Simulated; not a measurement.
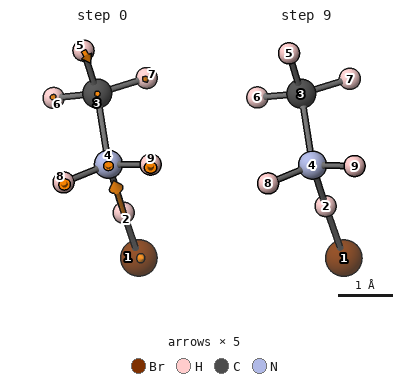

The structure of CH6BrN before (left) and after (right) a relaxation, at one scale. The orange arrows give the displacements, magnified 5 times.

The picture is a ball-and-stick view, seen from a free direction.

Method: RKS PBE0-D4/def2-TZVP. Settings: force threshold 0.005 eV/Å; at most 200 steps.

### What changed between the two?

The energy falls by 7.07 kJ/mol in 8 accepted moves (9 points after the start). The largest force component goes from 0.58 to 0.0024 eV/Å. The line search rejected the trial step at point 5 of the run, counted from 0. The largest move after the best rigid fit is that of H2, 0.18 Å. By element the largest moves are H 0.18 Å, N 0.04 Å, Br 0.04 Å, C 0.02 Å. Near-neighbour distances that change, for instance: H2–N4 1.428 → 1.206 Å, Br1–H2 1.612 → 1.764 Å, C3–H5 1.110 → 1.090 Å, N4–H8 1.029 → 1.015 Å.

Cost: the PBE0-D4/def2-TZVP relaxation behind this (9 atoms in its input) took 21 s (wall time) on 4 threads of Arm Neoverse V1. The host was shared, so the time is rough. The program was a development build.
